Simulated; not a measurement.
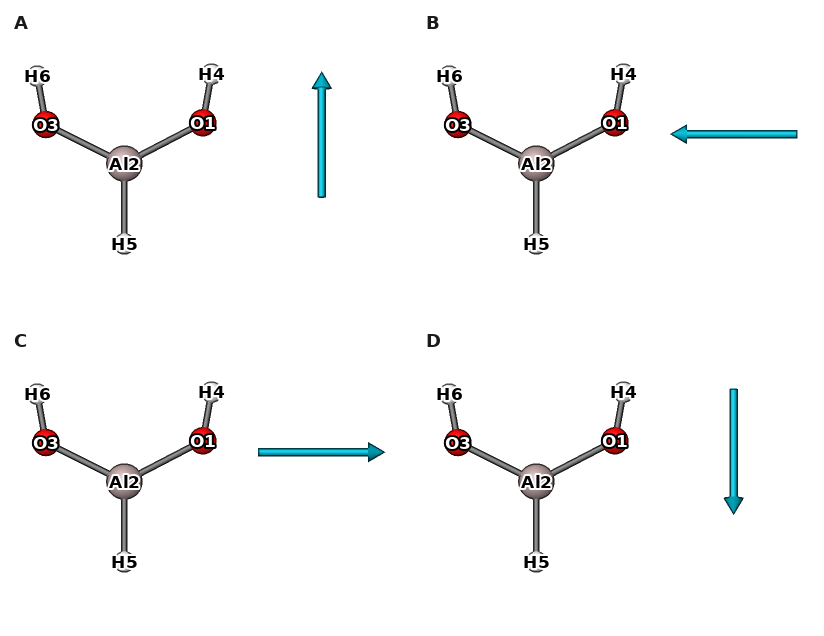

The same molecule four times, each with an arrow. Computed geometry: PBE-D4/def2-SVP optimisation. No frequency run is at hand to confirm it as a minimum. Level of theory: RKS PBE-D4/def2-SVP.

Question: Which arrow points along the dipole moment, from the negative to the positive end?

Answer: A. The dipole moment is 2.78 D; it points from the side of H5 to the side of H4, H6 (the outermost atoms at the two ends).

Time and hardware: the run behind this (6 atoms in its input) took 2.5 s (wall time) on 4 threads of Intel Xeon 6975P-C. The host was shared, and the program was a development build.
